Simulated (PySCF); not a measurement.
# Atomic calculation, with input and output: Sn³⁺

Sn³⁺, configuration 1s2 2s2 2p6 3s2 3p6 3d10 4s2 4p6 4d10 5s1, multiplicity 2. Computed at this level: unrestricted HF, aug-cc-pwCVTZ-DK3 plus 1 even-tempered diffuse shell per l, spin-free X2C-1e, Gaussian nucleus (PySCF).

**The input**
```python
from pyscf import gto, scf, dft, mp, cc
import basis_set_exchange as bse
mol = gto.M(atom="Sn 0 0 0", charge=3, spin=1, symmetry="D2h",
            basis=gto.basis.parse(bse.get_basis("aug-cc-pwCVTZ-DK3", elements=["Sn"], fmt="nwchem", augment_diffuse=1)),
            nucmod="G")
mf = scf.UHF(mol).sfx2c1e()
mf.irrep_nelec = {'Ag': (9, 8), 'B1g': (2, 2), 'B2g': (2, 2), 'B3g': (2, 2), 'B1u': (3, 3), 'B2u': (3, 3), 'B3u': (3, 3)}
mf.kernel()
```

The script is an equivalent of what the driver set up; the driver started from orbitals of its own, so the log can be shorter than this script's would be, and it computed the properties (radii, ⟨L²⟩, response) afterwards. It held the occupations shell by shell, which the script's counts by irreducible representation don't always enforce.

**Output (extracts)**
```
damping factor = 0
level_shift factor = 0
DIIS = <class 'pyscf.scf.diis.CDIIS'>
diis_start_cycle = 1
diis_space = 10
diis_damp = 0
SCF conv_tol = 1e-09
SCF conv_tol_grad = None
number electrons alpha = 24  beta = 23
cycle= 1 E= -6171.73392403071  delta_E= -5.53e-10  |g|= 1.58e-05  |ddm|= 8.64e-05
converged SCF energy = -6171.73392403071  <S^2> = 0.75058471  2S+1 = 2.0005846
```

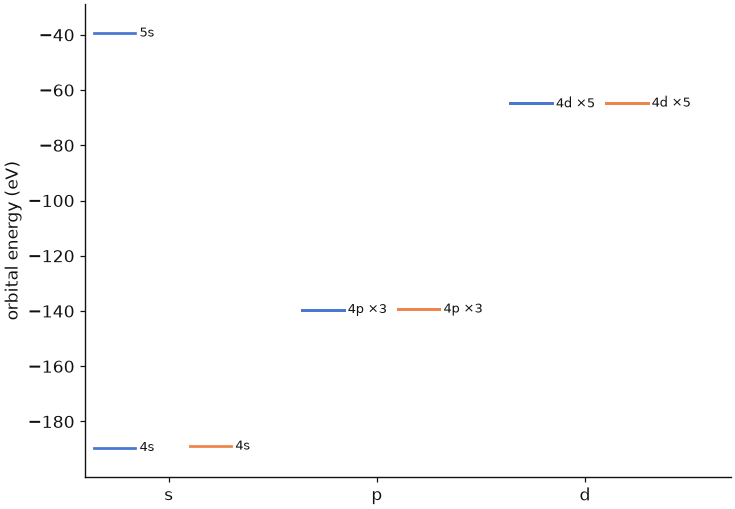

Fig. 1: Orbital energies of the mean field, from the top down to −189.5 eV, by angular momentum, α spin at the left of each column and β at the right; ×n counts the orbitals under one label. The highest filled orbital is 5s α at −39.4 eV, the lowest empty one s β at −28.3 eV.

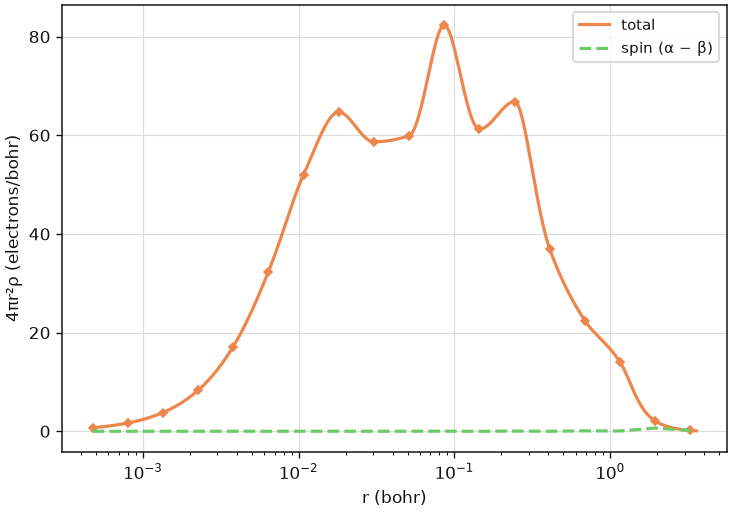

Fig. 2: Spherically averaged radial density 4πr²ρ of the mean field and its spin part; markers are the stored points, which are sparse, and the line is a monotone interpolation between them. The largest stored value is 82.3 electrons/bohr at r = 0.086 bohr. Root-mean-square radii of the shells: 3s 0.361, 3p 0.362, 4s 0.874, 4p 0.949, 4d 1.16, 5s 2.30 bohr.

**Results in brief**

```tsv
quantity	value
outcome	converged
total energy	−6171.7339 hartree
⟨S²⟩	0.751
static polarisability	11.3 bohr³
C₆ of the like pair	44.6 hartree bohr⁶
SCF iterations	1
hardware	1 CPU thread, shared host
CPU time	26 s (integrals apart)
```

**Remarks**

Radii and densities are those of the two-component orbitals, without the picture-change correction, so the innermost s shells come out slightly too small (about 1 % for 1s near Z = 40, more for heavier atoms).
